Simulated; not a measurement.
# Molecular dynamics, with input and output: CH4FNO2Si (part 2 of 2)

The same run, continued: CH4FNO2Si; UKS B3LYP/STO-3G. It belongs to a series of runs on one base structure; here: dynamics from the start.

Geometry of the input (Å):
```
N  -0.0276  -1.8493  -0.2833
C  -0.5526  -0.4308  -0.1383
F  -1.9444  -0.5049  -0.1636
O  -0.0241  0.4517  -1.2140
Si 0.5122  1.5611  0.0247
O  -0.0878  0.3106  1.0843
H  0.9746  -1.8153  0.0619
H  -0.5294  -2.4058  0.4682
H  -0.1819  2.8362  0.0835
H  1.9444  1.7955  0.0795
```

What the program printed, continued
```
md step   149: t =    37.25 fs  T =  1711.0 K  F+E_penalty+E_count = -17059.28347450 eV  E_kin = 2.211685 eV  (30 SCF iters)
md step   150: t =    37.50 fs  T =  1712.8 K  F+E_penalty+E_count = -17059.31620006 eV  E_kin = 2.214002 eV  (31 SCF iters)
md step   151: t =    37.75 fs  T =  1685.2 K  F+E_penalty+E_count = -17059.34613940 eV  E_kin = 2.178239 eV  (30 SCF iters)
md step   152: t =    38.00 fs  T =  1731.2 K  F+E_penalty+E_count = -17059.37311640 eV  E_kin = 2.237745 eV  (30 SCF iters)
md step   153: t =    38.25 fs  T =  1711.6 K  F+E_penalty+E_count = -17059.39781274 eV  E_kin = 2.212410 eV  (30 SCF iters)
md step   154: t =    38.50 fs  T =  1692.9 K  F+E_penalty+E_count = -17059.41774814 eV  E_kin = 2.188255 eV  (26 SCF iters)
md step   155: t =    38.75 fs  T =  1701.9 K  F+E_penalty+E_count = -17059.43060347 eV  E_kin = 2.199851 eV  (30 SCF iters)
md step   156: t =    39.00 fs  T =  1642.2 K  F+E_penalty+E_count = -17059.43415751 eV  E_kin = 2.122667 eV  (30 SCF iters)
md step   157: t =    39.25 fs  T =  1637.2 K  F+E_penalty+E_count = -17059.42785178 eV  E_kin = 2.116273 eV  (30 SCF iters)
md step   158: t =    39.50 fs  T =  1679.9 K  F+E_penalty+E_count = -17059.41309496 eV  E_kin = 2.171421 eV  (30 SCF iters)
md step   159: t =    39.75 fs  T =  1581.1 K  F+E_penalty+E_count = -17059.38733985 eV  E_kin = 2.043767 eV  (30 SCF iters)
md step   160: t =    40.00 fs  T =  1542.2 K  F+E_penalty+E_count = -17059.35079016 eV  E_kin = 1.993485 eV  (30 SCF iters)
md step   161: t =    40.25 fs  T =  1515.2 K  F+E_penalty+E_count = -17059.30829211 eV  E_kin = 1.958566 eV  (30 SCF iters)
md step   162: t =    40.50 fs  T =  1389.6 K  F+E_penalty+E_count = -17059.26301453 eV  E_kin = 1.796187 eV  (30 SCF iters)
md step   163: t =    40.75 fs  T =  1337.6 K  F+E_penalty+E_count = -17059.21436698 eV  E_kin = 1.728938 eV  (30 SCF iters)
md step   164: t =    41.00 fs  T =  1263.5 K  F+E_penalty+E_count = -17059.16326741 eV  E_kin = 1.633140 eV  (30 SCF iters)
md step   165: t =    41.25 fs  T =  1216.6 K  F+E_penalty+E_count = -17059.11745933 eV  E_kin = 1.572619 eV  (30 SCF iters)
md step   166: t =    41.50 fs  T =  1161.0 K  F+E_penalty+E_count = -17059.08303153 eV  E_kin = 1.500658 eV  (30 SCF iters)
md step   167: t =    41.75 fs  T =  1152.9 K  F+E_penalty+E_count = -17059.06176156 eV  E_kin = 1.490213 eV  (30 SCF iters)
md step   168: t =    42.00 fs  T =  1167.0 K  F+E_penalty+E_count = -17059.05576976 eV  E_kin = 1.508529 eV  (30 SCF iters)
md step   169: t =    42.25 fs  T =  1155.7 K  F+E_penalty+E_count = -17059.05829442 eV  E_kin = 1.493920 eV  (31 SCF iters)
md step   170: t =    42.50 fs  T =  1055.4 K  F+E_penalty+E_count = -17059.06373529 eV  E_kin = 1.364232 eV  (30 SCF iters)
md step   171: t =    42.75 fs  T =  1103.8 K  F+E_penalty+E_count = -17059.06818954 eV  E_kin = 1.426792 eV  (30 SCF iters)
md step   172: t =    43.00 fs  T =  1075.5 K  F+E_penalty+E_count = -17059.06395185 eV  E_kin = 1.390136 eV  (27 SCF iters)
md step   173: t =    43.25 fs  T =  1120.7 K  F+E_penalty+E_count = -17059.05804567 eV  E_kin = 1.448608 eV  (30 SCF iters)
md step   174: t =    43.50 fs  T =  1092.6 K  F+E_penalty+E_count = -17059.05221362 eV  E_kin = 1.412345 eV  (30 SCF iters)
md step   175: t =    43.75 fs  T =  1153.5 K  F+E_penalty+E_count = -17059.03954444 eV  E_kin = 1.490980 eV  (30 SCF iters)
md step   176: t =    44.00 fs  T =  1211.4 K  F+E_penalty+E_count = -17059.01721932 eV  E_kin = 1.565916 eV  (29 SCF iters)
md step   177: t =    44.25 fs  T =  1337.0 K  F+E_penalty+E_count = -17058.99184977 eV  E_kin = 1.728211 eV  (29 SCF iters)
md step   178: t =    44.50 fs  T =  1358.7 K  F+E_penalty+E_count = -17058.97161597 eV  E_kin = 1.756256 eV  (29 SCF iters)
md step   179: t =    44.75 fs  T =  1300.4 K  F+E_penalty+E_count = -17058.95679320 eV  E_kin = 1.680927 eV  (29 SCF iters)
md step   180: t =    45.00 fs  T =  1291.2 K  F+E_penalty+E_count = -17058.94673190 eV  E_kin = 1.669017 eV  (29 SCF iters)
md step   181: t =    45.25 fs  T =  1299.9 K  F+E_penalty+E_count = -17058.94442761 eV  E_kin = 1.680287 eV  (29 SCF iters)
md step   182: t =    45.50 fs  T =  1357.2 K  F+E_penalty+E_count = -17058.94533099 eV  E_kin = 1.754333 eV  (29 SCF iters)
md step   183: t =    45.75 fs  T =  1308.8 K  F+E_penalty+E_count = -17058.94137959 eV  E_kin = 1.691800 eV  (29 SCF iters)
md step   184: t =    46.00 fs  T =  1290.3 K  F+E_penalty+E_count = -17058.93323794 eV  E_kin = 1.667891 eV  (29 SCF iters)
md step   185: t =    46.25 fs  T =  1393.2 K  F+E_penalty+E_count = -17058.92642966 eV  E_kin = 1.800894 eV  (29 SCF iters)
md step   186: t =    46.50 fs  T =  1413.6 K  F+E_penalty+E_count = -17058.91853927 eV  E_kin = 1.827244 eV  (29 SCF iters)
md step   187: t =    46.75 fs  T =  1399.2 K  F+E_penalty+E_count = -17058.90677081 eV  E_kin = 1.808633 eV  (29 SCF iters)
md step   188: t =    47.00 fs  T =  1389.5 K  F+E_penalty+E_count = -17058.88845833 eV  E_kin = 1.796119 eV  (29 SCF iters)
md step   189: t =    47.25 fs  T =  1360.6 K  F+E_penalty+E_count = -17058.86468042 eV  E_kin = 1.758658 eV  (30 SCF iters)
md step   190: t =    47.50 fs  T =  1260.5 K  F+E_penalty+E_count = -17058.83702052 eV  E_kin = 1.629300 eV  (30 SCF iters)
md step   191: t =    47.75 fs  T =  1157.0 K  F+E_penalty+E_count = -17058.80419832 eV  E_kin = 1.495571 eV  (28 SCF iters)
md step   192: t =    48.00 fs  T =  1209.5 K  F+E_penalty+E_count = -17058.76676827 eV  E_kin = 1.563432 eV  (29 SCF iters)
md step   193: t =    48.25 fs  T =  1174.7 K  F+E_penalty+E_count = -17058.72569913 eV  E_kin = 1.518443 eV  (30 SCF iters)
md step   194: t =    48.50 fs  T =  1156.9 K  F+E_penalty+E_count = -17058.68336650 eV  E_kin = 1.495461 eV  (31 SCF iters)
md step   195: t =    48.75 fs  T =  1110.0 K  F+E_penalty+E_count = -17058.64301053 eV  E_kin = 1.434785 eV  (30 SCF iters)
md step   196: t =    49.00 fs  T =  1110.6 K  F+E_penalty+E_count = -17058.60626315 eV  E_kin = 1.435513 eV  (31 SCF iters)
md step   197: t =    49.25 fs  T =  1071.9 K  F+E_penalty+E_count = -17058.57409814 eV  E_kin = 1.385534 eV  (30 SCF iters)
md step   198: t =    49.50 fs  T =  1018.5 K  F+E_penalty+E_count = -17058.54532277 eV  E_kin = 1.316560 eV  (30 SCF iters)
md step   199: t =    49.75 fs  T =   969.8 K  F+E_penalty+E_count = -17058.51886095 eV  E_kin = 1.253554 eV  (31 SCF iters)
md step   200: t =    50.00 fs  T =   983.8 K  F+E_penalty+E_count = -17058.50122784 eV  E_kin = 1.271724 eV  (31 SCF iters)
md step   201: t =    50.25 fs  T =   929.4 K  F+E_penalty+E_count = -17058.48988133 eV  E_kin = 1.201373 eV  (30 SCF iters)
md step   202: t =    50.50 fs  T =   925.8 K  F+E_penalty+E_count = -17058.48441680 eV  E_kin = 1.196649 eV  (31 SCF iters)
md step   203: t =    50.75 fs  T =   893.7 K  F+E_penalty+E_count = -17058.48866146 eV  E_kin = 1.155166 eV  (31 SCF iters)
md step   204: t =    51.00 fs  T =   923.1 K  F+E_penalty+E_count = -17058.50220520 eV  E_kin = 1.193151 eV  (31 SCF iters)
md step   205: t =    51.25 fs  T =   942.9 K  F+E_penalty+E_count = -17058.52438803 eV  E_kin = 1.218759 eV  (31 SCF iters)
md step   206: t =    51.50 fs  T =   953.1 K  F+E_penalty+E_count = -17058.55342547 eV  E_kin = 1.231959 eV  (31 SCF iters)
md step   207: t =    51.75 fs  T =  1015.9 K  F+E_penalty+E_count = -17058.58365386 eV  E_kin = 1.313097 eV  (31 SCF iters)
md step   208: t =    52.00 fs  T =  1070.0 K  F+E_penalty+E_count = -17058.61074510 eV  E_kin = 1.383057 eV  (31 SCF iters)
md step   209: t =    52.25 fs  T =  1038.3 K  F+E_penalty+E_count = -17058.63515935 eV  E_kin = 1.342081 eV  (31 SCF iters)
md step   210: t =    52.50 fs  T =  1039.6 K  F+E_penalty+E_count = -17058.65385907 eV  E_kin = 1.343804 eV  (30 SCF iters)
md step   211: t =    52.75 fs  T =   993.7 K  F+E_penalty+E_count = -17058.66610424 eV  E_kin = 1.284504 eV  (31 SCF iters)
md step   212: t =    53.00 fs  T =  1009.3 K  F+E_penalty+E_count = -17058.67578857 eV  E_kin = 1.304678 eV  (31 SCF iters)
md step   213: t =    53.25 fs  T =   956.6 K  F+E_penalty+E_count = -17058.68413105 eV  E_kin = 1.236529 eV  (31 SCF iters)
md step   214: t =    53.50 fs  T =   991.8 K  F+E_penalty+E_count = -17058.69416371 eV  E_kin = 1.282038 eV  (31 SCF iters)
md step   215: t =    53.75 fs  T =  1043.3 K  F+E_penalty+E_count = -17058.70392778 eV  E_kin = 1.348600 eV  (30 SCF iters)
md step   216: t =    54.00 fs  T =   997.5 K  F+E_penalty+E_count = -17058.71082786 eV  E_kin = 1.289428 eV  (31 SCF iters)
these checks for a lower state are left out or cut short: starts, cluster_reference, orbital_swaps, neighbouring_geometries, increment
565 factors; integrals over basis functions are off by at most 2.2e-5 eV
mean field -17058.71493221 eV, -626.8962109463 hartree, gradient 1.6e-5 eV, S^2 0.000000; 0 other end points of the search recorded, 0 dependent functions left out
the calculation of the forces begins
reference -17058.71510459 eV, -626.8962172813 hartree; 28, 28 occupied and 10, 10 virtual orbitals, 565 factors
565 factors; integrals over basis functions are off by at most 2.2e-5 eV
mean field -17058.71493221 eV, -626.8962109463 hartree, gradient 1.6e-5 eV, S^2 0.000000; 1 other end points of the search recorded, 0 dependent functions left out
the calculation of the forces begins
reference -17058.71510459 eV, -626.8962172813 hartree; 28, 28 occupied and 10, 10 virtual orbitals, 565 factors
md step   217: t =    54.25 fs  T =  1046.8 K  F+E_penalty+E_count = -17058.71493221 eV  E_kin = 1.353117 eV  (29 SCF iters)
```

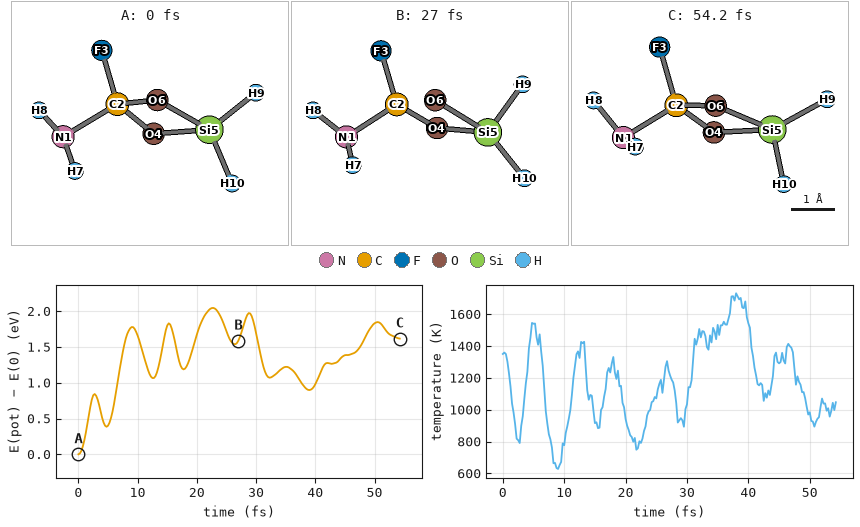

*Frames of the molecular dynamics (ball-and-stick, seen at a tilt) above the curves, on which the letters mark them.*

The trajectory kept here has 218 frames over 54.25 fs. The temperature starts at 1350 K, ranges from 628 to 1731 K and averages 1271 K over the second half. The potential energy ends 1.617 eV above its first value. After an unweighted best fit of the last frame on the first, the root-mean-square displacement is 0.31 Å, and H7 has moved furthest (0.55 Å).

```
Total energy: -17058.71510459 eV, -626.8962172813 hartree
Atom 0 at     0.023006    -1.752607    -0.501991 Å, force    -4.606815    -0.996385    -2.552699 eV/Å
Atom 1 at    -0.585050    -0.313594    -0.412046 Å, force    -0.517534    -0.669871     3.908712 eV/Å
Atom 2 at    -2.044703    -0.424335    -0.271535 Å, force     2.409770     0.264685    -0.787441 eV/Å
Atom 3 at    -0.117651     0.721033    -1.287667 Å, force     0.277937     2.288437    -2.115325 eV/Å
Atom 4 at     0.536705     1.688969     0.130147 Å, force     2.592159    -0.904035     0.890887 eV/Å
Atom 5 at     0.024201     0.232861     0.829848 Å, force    -1.734885    -1.456725     1.876417 eV/Å
Atom 6 at     0.602938    -1.788724     0.325363 Å, force     1.584651     0.199387     2.321981 eV/Å
Atom 7 at    -0.879962    -2.364961    -0.176471 Å, force     2.192440     1.290449    -0.894408 eV/Å
Atom 8 at     0.270056     2.921697     0.963435 Å, force    -0.723145    -0.543697    -1.374811 eV/Å
Atom 9 at     2.050396     1.558267     0.407762 Å, force    -1.474578     0.527754    -1.273312 eV/Å
Dipole moment:     0.007030     0.419017     0.239489 e Å
```

Trajectory as extended XYZ (Å, eV, eV/Å), 10 of the 218 frames kept, from step=0 to step=217
```
10
Properties=species:S:1:pos:R:3:forces:R:3 step=0 time_fs=0.0 energy=-17060.33173 temperature=1350.0
N    -0.0276   -1.8493   -0.2833    0.0006  -0.0019   0.0051
C    -0.5526   -0.4308   -0.1383    0.0043  -0.0015   0.0077
F    -1.9444   -0.5049   -0.1636   -0.0026  -0.0016  -0.0022
O    -0.0241    0.4517   -1.2140    0.0010   0.0024  -0.0069
Si    0.5122    1.5611    0.0247   -0.0030  -0.0053   0.0068
O    -0.0878    0.3106    1.0843    0.0014  -0.0005  -0.0004
H     0.9746   -1.8153    0.0619   -0.0068   0.0000  -0.0014
H    -0.5294   -2.4058    0.4682    0.0037   0.0046  -0.0047
H    -0.1819    2.8362    0.0835    0.0015   0.0021  -0.0022
H     1.9444    1.7955    0.0795   -0.0002   0.0018  -0.0019
10
Properties=species:S:1:pos:R:3:forces:R:3 step=24 time_fs=6.0 energy=-17059.63330 temperature=1473.2
N    -0.0352   -1.7628   -0.2794    4.7513  -3.5290   0.5435
C    -0.5275   -0.4629   -0.1084   -1.7341   3.1353  -0.2135
F    -1.9047   -0.4902   -0.2405   -1.3746  -0.5669   0.8285
O    -0.1208    0.4474   -1.1735    1.7185   1.0428  -1.1040
Si    0.5139    1.5163    0.0589   -0.7235   2.4865  -2.0062
O    -0.0857    0.3445    1.0642   -0.4690  -2.1519   2.5942
H     1.0417   -1.8009    0.0783   -2.9038   0.0081  -0.9762
H    -0.5505   -2.4797    0.2857   -0.2513   0.0159   0.2513
H    -0.2503    2.7727    0.1443    0.3907  -0.2837  -0.0096
H     1.9034    1.8639    0.0459    0.5959  -0.1571   0.0919
10
Properties=species:S:1:pos:R:3:forces:R:3 step=48 time_fs=12.0 energy=-17059.20862 temperature=1348.4
N    -0.0117   -1.7375   -0.3071    2.4611  -3.7382   0.8937
C    -0.5191   -0.4253   -0.0739   -1.1872   0.8606  -1.8099
F    -1.8684   -0.4576   -0.2907   -2.6617  -0.8956   1.4194
O    -0.1856    0.4969   -1.1725    2.4246   0.8809  -0.6542
Si    0.5136    1.4764    0.0718    1.9316   3.1758  -2.5808
O    -0.0472    0.3218    1.0837   -0.4440  -2.3844   3.1399
H     1.0020   -1.8643    0.1079   -1.9625   0.2492  -0.6059
H    -0.6360   -2.4988    0.1297    0.6196   0.8741  -0.2498
H    -0.2509    2.6253    0.1393   -1.0227   1.8340   0.3210
H     1.8886    2.0094    0.0677   -0.1589  -0.8563   0.1268
10
Properties=species:S:1:pos:R:3:forces:R:3 step=72 time_fs=18.0 energy=-17059.13493 temperature=1331.0
N     0.0065   -1.7526   -0.3269    1.5535   2.1831  -1.5777
C    -0.5276   -0.3689   -0.1034   -0.0461  -1.8108  -0.9928
F    -1.8812   -0.4339   -0.2913   -1.8837  -0.8414   1.2855
O    -0.2125    0.6087   -1.1596    1.4010  -1.3145  -1.6914
Si    0.5334    1.4696    0.0451   -0.2655   6.1527   1.7078
O    -0.0003    0.2687    1.1534    0.0552  -0.4319  -0.4522
H     0.9769   -1.9344    0.0316   -0.5182   0.0568   0.3995
H    -0.6911   -2.3770    0.0090   -1.4987  -2.2613   1.1797
H    -0.4047    2.6619    0.1335    1.0533  -0.7721   0.2683
H     1.8402    2.1375    0.1057    0.1493  -0.9606  -0.1266
10
Properties=species:S:1:pos:R:3:forces:R:3 step=96 time_fs=24.0 energy=-17058.40706 temperature=998.4
N    -0.0041   -1.7163   -0.3350    1.5085  -4.4211   0.4675
C    -0.5228   -0.3719   -0.1765   -1.8955   0.5496   2.0977
F    -1.9381   -0.4181   -0.2607    0.7942  -0.5223   0.6220
O    -0.2032    0.6899   -1.1774    0.7729  -2.8402  -1.3638
Si    0.5750    1.5158    0.0321   -2.3669   3.4348   4.3841
O     0.0194    0.2033    1.2349    0.4795   1.7423  -4.4956
H     1.0566   -1.9369    0.0839   -3.7846   1.0730  -0.9320
H    -0.7512   -2.4888    0.0428    2.2889   2.3147  -0.8392
H    -0.4862    2.6480    0.1173    1.8497  -0.8013   0.3787
H     1.8766    2.1552    0.1231    0.3534  -0.5295  -0.3194
10
Properties=species:S:1:pos:R:3:forces:R:3 step=121 time_fs=30.2 energy=-17058.74084 temperature=1141.4
N    -0.0102   -1.7455   -0.3809   -0.4774   4.2637  -4.8350
C    -0.5794   -0.3765   -0.2044    0.0132   0.9891   1.4147
F    -1.9925   -0.4100   -0.2435    1.3117  -0.1954   0.2718
O    -0.1465    0.7132   -1.2096    0.0257  -2.7641   0.3551
Si    0.6035    1.5977    0.0410   -1.2628  -2.2519   3.1241
O     0.0477    0.1493    1.2116    0.0586   2.5700  -4.8792
H     0.8359   -1.7820    0.0949    3.8874  -0.1512   2.1638
H    -0.5902   -2.4214   -0.0348   -3.6818  -3.8894   1.9745
H    -0.3077    2.6599    0.1199   -0.3947   1.5838   0.6141
H     1.9543    2.0822    0.0900    0.5200  -0.1547  -0.2039
10
Properties=species:S:1:pos:R:3:forces:R:3 step=145 time_fs=36.2 energy=-17059.16563 temperature=1535.1
N    -0.0175   -1.6968   -0.4660    1.7036  -3.5001   2.8443
C    -0.6494   -0.3455   -0.1870    2.3161   1.0928  -0.1721
F    -2.0231   -0.4178   -0.2601   -0.0900   0.1830   0.4882
O    -0.1169    0.6918   -1.2246   -0.3778  -0.6711   1.2578
Si    0.6034    1.6338    0.0859   -0.8857  -1.5375   0.6993
O     0.0574    0.1749    1.0802   -0.4254   1.9493  -1.5462
H     0.9640   -1.6740    0.2580   -3.7920  -0.1254  -2.4174
H    -0.6793   -2.5727    0.0060    1.9776   3.2303  -1.2091
H    -0.1134    2.8724    0.3565   -0.0683  -0.1106   0.0687
H     2.0252    2.0111    0.0449   -0.3581  -0.5105  -0.0135
10
Properties=species:S:1:pos:R:3:forces:R:3 step=169 time_fs=42.2 energy=-17059.05829 temperature=1155.7
N     0.0319   -1.7270   -0.4773   -5.3868   1.8243  -4.4843
C    -0.6693   -0.3209   -0.1837    2.6718  -0.7068  -3.9522
F    -2.0518   -0.4375   -0.2698    0.4443   0.3825   0.7210
O    -0.0918    0.6696   -1.2552   -0.8149   0.7996   1.3813
Si    0.5777    1.6632    0.1328   -1.1311   0.5475  -1.6141
O     0.0635    0.2136    0.9213   -0.6235   0.3008   3.3142
H     0.7171   -1.6113    0.1768    4.7705  -0.2294   4.5166
H    -0.6400   -2.4445   -0.1391   -0.3225  -0.7270   0.5801
H     0.0860    3.0588    0.5929    0.0202  -1.8924  -0.5547
H     2.0000    1.8649    0.0518    0.3721  -0.2991   0.0921
10
Properties=species:S:1:pos:R:3:forces:R:3 step=193 time_fs=48.2 energy=-17058.72570 temperature=1174.7
N     0.0197   -1.7330   -0.5183    1.0196  -0.1702   2.9383
C    -0.6132   -0.3301   -0.2851   -0.2739   0.1681  -1.0558
F    -2.0780   -0.4485   -0.2790    2.6365   0.4725   0.2163
O    -0.0909    0.6724   -1.2690   -0.4921   1.8604  -0.7889
Si    0.5402    1.6871    0.1603    1.1992  -2.0118  -3.4850
O     0.0691    0.2523    0.8196   -1.7189  -2.5417   5.0814
H     0.7911   -1.6873    0.3918   -2.5859  -0.4973  -2.8577
H    -0.7654   -2.4156   -0.1512    1.0167   0.7328  -0.2127
H     0.2379    2.8901    0.7691   -1.3632   1.8075   0.5142
H     1.9717    1.6785    0.2190    0.5619   0.1797  -0.3502
10
Properties=species:S:1:pos:R:3:forces:R:3 step=217 time_fs=54.2 energy=-17058.71493 temperature=1046.8
N     0.0230   -1.7526   -0.5020   -4.6068  -0.9964  -2.5527
C    -0.5850   -0.3136   -0.4120   -0.5175  -0.6699   3.9087
F    -2.0447   -0.4243   -0.2715    2.4098   0.2647  -0.7874
O    -0.1177    0.7210   -1.2877    0.2779   2.2884  -2.1153
Si    0.5367    1.6890    0.1301    2.5922  -0.9040   0.8909
O     0.0242    0.2329    0.8298   -1.7349  -1.4567   1.8764
H     0.6029   -1.7887    0.3254    1.5847   0.1994   2.3220
H    -0.8800   -2.3650   -0.1765    2.1924   1.2904  -0.8944
H     0.2701    2.9217    0.9634   -0.7231  -0.5437  -1.3748
H     2.0504    1.5583    0.4078   -1.4746   0.5278  -1.2733
```

Key numbers

```tsv
quantity	value
outcome	finished
mean temperature over the second half	1271 K
trajectory	217 steps, 54.25 fs
ensemble	nvt_langevin
temperature in the input	1500.0 K
time step	0.25 fs
potential energy (last step)	−17058.7151 eV
mean-field energy (last step)	−17058.7151 eV
largest force (length of the vector) (last step)	5.360 eV/Å
hardware	1 thread of an x86-64 CPU, shared host
wall time	17 min
peak memory	0.21 GiB
```

So short a trajectory is not equilibrated. The logged temperature at the start can lie below the typed one, since it is counted over all degrees of freedom.
